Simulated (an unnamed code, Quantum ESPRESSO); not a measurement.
# NaF(001): dielectric constant from slabs in a field, part 4 of 7

How well do thin films like NaF(001), 5 layers screen a field, with the ions clamped and free?

Quantum ESPRESSO 7.5; plane-wave DFT, PBE, GBRV ultrasoft pseudopotentials; geometry by the unnamed code with PAW datasets.

So far. Step 6 (Electrostatic potential, 5 layers): The slope in the vacuum is 0.100 eV/Å for an applied 0.10 V/Å, as it should be. Step 7 (Clamped-ion dielectric constant from the field inside …): ε = 0.1000 / 0.0537 = 1.86.

## (8) Relaxation with pw.x, 5 layers: ions relaxed in a field of 0.0 V/Å

For the ionic share, the slab is first relaxed tightly without a field, by the same code.

Contents of n5.r0.in:

```
&control
  prefix = 'n5.r0'
  outdir = './out'
  pseudo_dir = './pseudo'
  nstep = 30
  forc_conv_thr = 5e-05
  calculation = 'relax'
  tefield = .true.
  dipfield = .true.
  etot_conv_thr = 1e-07
/
&system
  ibrav = 0
  nat = 10
  ntyp = 2
  ecutwfc = 40
  ecutrho = 200
  occupations = 'fixed'
  edir = 3
  emaxpos = 0.97
  eopreg = 0.04
  eamp = 0.0
/
&electrons
  conv_thr = 1e-10
  mixing_beta = 0.5
  electron_maxstep = 120
/
&ions
/
ATOMIC_SPECIES
  Na  22.9898  na_pbe_v1.5.uspp.F.UPF
  F   18.9984  f_pbe_v1.4.uspp.F.UPF
CELL_PARAMETERS angstrom
  3.32340187160000 0.00000000000000 0.00000000000000
  0.00000000000000 3.32340187160000 0.00000000000000
  0.00000000000000 0.00000000000000 25.40000000000000
ATOMIC_POSITIONS crystal
  Na  -0.000000000000 0.000000000000 0.315643956391
  F   0.500000000000 0.500000000000 0.314643257751
  Na  0.500000000000 0.500000000000 0.407349630328
  F   -0.000000000000 0.000000000000 0.407508276429
  Na  0.000000000000 0.000000000000 0.499999995190
  F   0.500000000000 0.500000000000 0.500000004652
  Na  0.500000000000 0.500000000000 0.592650361079
  F   0.000000000000 0.000000000000 0.592491731327
  Na  0.000000000000 0.000000000000 0.684356030873
  F   0.500000000000 0.500000000000 0.685356755981
K_POINTS automatic
  8 8 1 0 0 0
```

The run is started by

```sh
$ OMP_NUM_THREADS=1 mpirun -n 8 pw.x -nk 4 -in n5.r0.in > n5.r0.out
```

The log of the run:

```text
[banner, memory and clock lines left out]
Program PWSCF v.7.5 starts
[citation notice left out]

[...]
bravais-lattice index     =            0
     lattice parameter (alat)  =       6.2803  a.u.
     unit-cell volume          =    1893.1980 (a.u.)^3
     number of atoms/cell      =           10
     number of atomic types    =            2
     number of electrons       =        80.00
     number of Kohn-Sham states=           40
     kinetic-energy cutoff     =      40.0000  Ry
     charge density cutoff     =     200.0000  Ry
     scf convergence threshold =      1.0E-10
     mixing beta               =       0.5000
     number of iterations used =            8  plain     mixing
     energy convergence thresh.=      1.0E-07
     force convergence thresh. =      5.0E-05
     Exchange-correlation=  SLA  PW   PBX  PBC
                           (   1   4   3   4   0   0   0)
     nstep                     =           30

[...]
PseudoPot. # 1 for Na read from file:
     ./pseudo/na_pbe_v1.5.uspp.F.UPF
     Pseudo is Ultrasoft, Zval =  9.0
     Generated by new atomic code, or converted to UPF format
     Using radial grid of  819 points,  5 beta functions with:
                l(1) =   0
                l(2) =   0
                l(3) =   1
                l(4) =   1
                l(5) =   2
     Q(r) pseudized with  8 coefficients,  rinner =    1.250   1.250   1.250
                                                       1.250   1.250

     PseudoPot. # 2 for F  read from file:
     ./pseudo/f_pbe_v1.4.uspp.F.UPF
     Pseudo is Ultrasoft, Zval =  7.0
     Generated by new atomic code, or converted to UPF format
     Using radial grid of  799 points,  4 beta functions with:
                l(1) =   0
                l(2) =   0
                l(3) =   1
                l(4) =   1
     Q(r) pseudized with  8 coefficients,  rinner =    0.950   0.950   0.950

     atomic species   valence    mass     pseudopotential
     Na                9.00    22.98980     Na( 1.00)
     F                 7.00    18.99840     F ( 1.00)

     No symmetry found

[...]
number of k points=    34
[...]
Dense  grid:    90245 G-vectors     FFT dimensions: (  30,  30, 225)

     Smooth grid:    64785 G-vectors     FFT dimensions: (  25,  25, 200)

     Initial potential from superposition of free atoms

     starting charge      79.9685, renormalised to      80.0000

     negative rho (up, down):  5.922E-04 0.000E+00

     Adding external electric field

     Computed dipole along edir(3) :
        Dipole               -0.0000 Ry au,         -0.0000 Debye
        Dipole field         -0.0000 Ry au,

        Potential amp.        0.0000 Ry
        Total length         46.0791 bohr

     Starting wfcs are   45 randomized atomic wfcs

     Self-consistent Calculation

     iteration #  1     ecut=    40.00 Ry     beta= 0.50
     Davidson diagonalization with overlap
     ethr =  1.00E-02,  avg # of iterations =  1.0

     negative rho (up, down):  2.265E-04 0.000E+00

     Adding external electric field

     Computed dipole along edir(3) :
        Dipole               -0.0001 Ry au,         -0.0002 Debye
        Dipole field         -0.0000 Ry au,

        Potential amp.        0.0001 Ry
        Total length         46.0791 bohr

     total energy              =    -720.52750859 Ry
     estimated scf accuracy    <       1.34724320 Ry

     iteration #  2     ecut=    40.00 Ry     beta= 0.50
[...]
negative rho (up, down):  1.154E-04 0.000E+00

[...]
Dipole                0.0002 Ry au,          0.0004 Debye
[...]
total energy              =    -720.94382818 Ry
     estimated scf accuracy    <       0.32064395 Ry

     iteration #  3     ecut=    40.00 Ry     beta= 0.50
[...]
negative rho (up, down):  1.435E-04 0.000E+00

[...]
Dipole                0.0001 Ry au,          0.0003 Debye
[...]
total energy              =    -720.98096223 Ry
     estimated scf accuracy    <       0.01807352 Ry

     iteration #  4     ecut=    40.00 Ry     beta= 0.50
[...]
negative rho (up, down):  1.728E-04 0.000E+00

[...]
Dipole                0.0001 Ry au,          0.0002 Debye
[...]
total energy              =    -720.98324515 Ry
     estimated scf accuracy    <       0.00538543 Ry

     iteration #  5     ecut=    40.00 Ry     beta= 0.50
[...]
negative rho (up, down):  2.021E-04 0.000E+00

[...]
Dipole                0.0000 Ry au,          0.0000 Debye
[...]
total energy              =    -720.98433489 Ry
     estimated scf accuracy    <       0.00006325 Ry

     iteration #  6     ecut=    40.00 Ry     beta= 0.50
[...]
negative rho (up, down):  2.002E-04 0.000E+00

[...]
Dipole                0.0000 Ry au,          0.0000 Debye
[...]
total energy              =    -720.98417523 Ry
     estimated scf accuracy    <       0.00040708 Ry

[...]
iteration #  9     ecut=    40.00 Ry     beta= 0.50
[...]
negative rho (up, down):  2.137E-04 0.000E+00

[...]
Dipole                0.0000 Ry au,          0.0000 Debye
[...]
total energy              =    -720.98432416 Ry
     estimated scf accuracy    <       0.00000016 Ry

     iteration # 10     ecut=    40.00 Ry     beta= 0.50
[...]
negative rho (up, down):  2.141E-04 0.000E+00

[...]
Dipole                0.0000 Ry au,          0.0000 Debye
[...]
total energy              =    -720.98432420 Ry
     estimated scf accuracy    <          9.3E-10 Ry

     iteration # 11     ecut=    40.00 Ry     beta= 0.50
[...]
negative rho (up, down):  2.145E-04 0.000E+00

[...]
Dipole                0.0000 Ry au,          0.0000 Debye
[...]
total energy              =    -720.98432421 Ry
     estimated scf accuracy    <       0.00000001 Ry

     iteration # 12     ecut=    40.00 Ry     beta= 0.50
[...]
negative rho (up, down):  2.148E-04 0.000E+00

[...]
Dipole                0.0000 Ry au,          0.0000 Debye
[...]
End of self-consistent calculation

          k = 0.0000 0.0000 0.0000 (  8033 PWs)   bands (ev):

   -50.9621 -50.9621 -50.6723 -50.6667 -50.6624 -23.0591 -23.0268 -22.8748
   -22.8420 -22.8420 -22.8420 -22.8420 -22.7830 -22.6823 -22.5895 -22.5895
   -22.5732 -22.5732 -22.5575 -22.5575 -22.4266 -22.2528 -22.1839 -22.0790
   -22.0371  -4.6201  -4.4235  -4.0614  -3.8101  -3.8101  -3.7107  -3.7102
    -3.7102  -3.5565  -3.5565  -3.5103  -3.4072  -3.4072  -3.3939  -3.3939

          k = 0.0000 0.1250 0.0000 (  8085 PWs)   bands (ev):

   -50.9616 -50.9616 -50.6714 -50.6661 -50.6622 -23.0844 -23.0446 -22.9677
   -22.9342 -22.8802 -22.8403 -22.8403 -22.8100 -22.6933 -22.6593 -22.5990
   -22.5866 -22.5716 -22.5716 -22.5570 -22.2672 -22.1523 -22.1093 -22.0178
   -21.9820  -4.5886  -4.4433  -4.1537  -3.9401  -3.8230  -3.8037  -3.7487
    -3.7109  -3.6067  -3.5665  -3.5577  -3.5341  -3.4494  -3.4169  -3.4065

[...]
highest occupied level (ev):    -3.3939

!    total energy              =    -720.98432421 Ry
     estimated scf accuracy    <          1.2E-11 Ry

     The total energy is the sum of the following terms:
     one-electron contribution =   -5299.72551488 Ry
     hartree contribution      =    2671.07617784 Ry
     xc contribution           =    -119.26555837 Ry
     ewald contribution        =    2026.93057120 Ry
     electric field correction =       0.00000000 Ry

     convergence has been achieved in  12 iterations

     Forces acting on atoms (cartesian axes, Ry/au):

     atom    1 type  1   force =    -0.00000001    0.00000001   -0.00093922
     atom    2 type  2   force =     0.00000001   -0.00000000   -0.00050046
     atom    3 type  1   force =     0.00000001    0.00000001   -0.00005492
     atom    4 type  2   force =    -0.00000000   -0.00000001   -0.00003558
     atom    5 type  1   force =    -0.00000000   -0.00000001   -0.00000001
     atom    6 type  2   force =    -0.00000001    0.00000001   -0.00000004
     atom    7 type  1   force =    -0.00000001   -0.00000000    0.00005501
     atom    8 type  2   force =     0.00000001    0.00000000    0.00003552
     atom    9 type  1   force =     0.00000000    0.00000001    0.00093932
     atom   10 type  2   force =     0.00000000   -0.00000001    0.00050037

     Total force =     0.001508     Total SCF correction =     0.000006

     BFGS Geometry Optimization
     Energy error            =      2.3E-06 Ry
     Gradient error          =      9.4E-04 Ry/Bohr

     number of scf cycles    =   1
     number of bfgs steps    =   0

     energy             new  =    -720.9843242102 Ry

     new trust radius        =       0.0009393174 bohr
     new conv_thr            =            1.0E-10 Ry

ATOMIC_POSITIONS (crystal)
Na              -0.0000000022        0.0000000017        0.3156243890
F                0.5000000013        0.4999999994        0.3146328313
Na               0.5000000015        0.5000000018        0.4073484861
F               -0.0000000000       -0.0000000022        0.4075075351
Na              -0.0000000003       -0.0000000013        0.4999999950
F                0.4999999989        0.5000000014        0.5000000039
Na               0.4999999987        0.4999999992        0.5926515071
F                0.0000000014        0.0000000002        0.5924924714
Na               0.0000000003        0.0000000010        0.6843756004
F                0.5000000004        0.4999999986        0.6853671807

[...]
NEW-OLD atomic charge density approx. for the potential

     negative rho (up, down):  2.116E-04 0.000E+00

     Adding external electric field

     Computed dipole along edir(3) :
        Dipole                0.0000 Ry au,          0.0000 Debye
        Dipole field          0.0000 Ry au,

        Potential amp.       -0.0000 Ry
        Total length         46.0791 bohr

[...]
!    total energy              =    -720.98432645 Ry
[...]
Total force =     0.001459     Total SCF correction =     0.000024
[...]
number of bfgs steps    =   1
[...]
energy             new  =    -720.9843264527 Ry
[...]
WARNING: bfgs curvature condition failed, Theta= 0.828
     new trust radius        =       0.0010332492 bohr
[...]
!    total energy              =    -720.98432884 Ry
[...]
Total force =     0.001400     Total SCF correction =     0.000005
[...]
number of bfgs steps    =   2
[...]
energy             new  =    -720.9843288378 Ry
[...]
new trust radius        =       0.0015498737 bohr
[...]
!    total energy              =    -720.98433232 Ry
[...]
Total force =     0.001327     Total SCF correction =     0.000008
[...]
number of bfgs steps    =   3
[...]
energy             new  =    -720.9843323249 Ry
[...]
new trust radius        =       0.0023248106 bohr
[...]
!    total energy              =    -720.98439885 Ry
[...]
Total force =     0.000242     Total SCF correction =     0.000004
[...]
number of bfgs steps    =  16
[...]
energy             new  =    -720.9843988535 Ry
[...]
new trust radius        =       0.0018809640 bohr
[...]
iteration #  6     ecut=    40.00 Ry     beta= 0.50
[...]
negative rho (up, down):  2.181E-04 0.000E+00

[...]
Dipole                0.0000 Ry au,          0.0000 Debye
[...]
End of self-consistent calculation

          k = 0.0000 0.0000 0.0000 (  8033 PWs)   bands (ev):

   -50.9684 -50.9684 -50.6786 -50.6738 -50.6692 -23.0521 -23.0248 -22.8622
   -22.8477 -22.8477 -22.8477 -22.8477 -22.7820 -22.6830 -22.5944 -22.5944
   -22.5793 -22.5793 -22.5635 -22.5635 -22.4192 -22.2466 -22.1899 -22.0819
   -22.0444  -4.6057  -4.4092  -4.0503  -3.7930  -3.7930  -3.7042  -3.6962
    -3.6962  -3.5456  -3.5456  -3.5024  -3.4036  -3.4036  -3.3899  -3.3899

          k = 0.0000 0.1250 0.0000 (  8085 PWs)   bands (ev):

   -50.9679 -50.9679 -50.6777 -50.6733 -50.6690 -23.0758 -23.0412 -22.9629
   -22.9375 -22.8775 -22.8460 -22.8460 -22.8119 -22.6984 -22.6632 -22.6043
   -22.5915 -22.5782 -22.5776 -22.5630 -22.2625 -22.1470 -22.1132 -22.0200
   -21.9881  -4.5735  -4.4276  -4.1406  -3.9255  -3.8123  -3.7869  -3.7373
    -3.6969  -3.6012  -3.5553  -3.5532  -3.5273  -3.4435  -3.4132  -3.4026

[...]
-22.5959 -
```

Relaxation path:

```tsv
step	energy less that of the first step (eV)	largest force (eV/Å)
1	0.0000	0.0242
2	0.0000	0.0228
3	-0.0001	0.0214
4	-0.0001	0.0193
5	-0.0002	0.0165
6	-0.0003	0.0146
7	-0.0004	0.0147
8	-0.0005	0.0144
9	-0.0007	0.0155
10	-0.0007	0.0162
11	-0.0008	0.0165
12	-0.0009	0.0161
13	-0.0010	0.0132
14	-0.0010	0.0095
15	-0.0010	0.0080
16	-0.0010	0.0054
17	-0.0010	0.0034
18	-0.0010	0.0021
19	-0.0010	0.0019
20	-0.0010	0.0014
21	-0.0010	0.0007
```

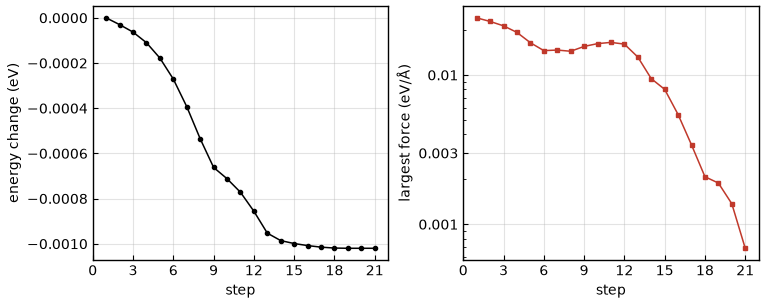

Energy and largest force along the relaxation.

The atoms that moved most (Å):

```tsv
atom	dx	dy	dz	length
Na9	0.000	0.000	0.027	0.027
Na1	0.000	0.000	-0.027	0.027
F2	0.000	0.000	-0.026	0.026
F10	0.000	0.000	0.026	0.026
F4	0.000	0.000	-0.014	0.014
F8	0.000	0.000	0.014	0.014
Na7	0.000	0.000	0.013	0.013
Na3	0.000	0.000	-0.013	0.013
```

Final coordinates:

```xyz
10
Lattice="3.3234 0.0000 0.0000 0.0000 3.3234 0.0000 0.0000 0.0000 25.4000" Properties=species:S:1:pos:R:3
Na    0.0000    0.0000    7.9903
F     1.6617    1.6617    7.9662
Na    1.6617    1.6617   10.3333
F     0.0000    0.0000   10.3372
Na    0.0000    0.0000   12.7000
F     1.6617    1.6617   12.7000
Na    1.6617    1.6617   15.0667
F     0.0000    0.0000   15.0628
Na    0.0000    0.0000   17.4097
F     1.6617    1.6617   17.4338
```

Read from the output:

```
free energy                    : -9809.4925 eV
dipole along the normal        : 0 e·Å
valence top, on the run's zero : -3.389 eV
```

## (9) Potential by pp.x, 5 layers

Contents of n5.r0.pot.in:

```
&inputpp
  prefix = 'n5.r0'
  outdir = './out'
  filplot = 'n5.r0.pot.dat'
  plot_num = 11
/
```

The run is started by

```sh
$ OMP_NUM_THREADS=1 mpirun -n 8 pp.x -in n5.r0.pot.in > n5.r0.pot.out
```

Numbers from this step:

| Quantity | Value |
| --- | --- |
| slope of the potential above | -1.67e-4 eV/Å |
| upper vacuum line continued to the top atoms, over the valence top | 6.790 eV |
| slope of the potential below | 1.41e-4 eV/Å |
| lower vacuum line continued to the bottom atoms, over the valence top | 6.790 eV |
| vacuum level at the upper face over the valence top of the mesh | 6.789 eV |
| vacuum level at the lower face over the valence top of the mesh | 6.789 eV |

(Continued in part 5 of 7.)

[Logs are printed without paths, hosts, clocks, repeated set-up lines and the standing remarks that a program may print on its own settings, such as how far it seeks lower states.]

[Hosts, paths, dates, database ids (printed as entryN), source tags and the programs' standing remarks are cut or masked in the printed files.]

[Maps of the electrostatic potential energy from the unnamed code leave out the sawtooth potential of an applied field or a dipole correction, so their vacuum need not be flat; planar profiles and work functions include it.]
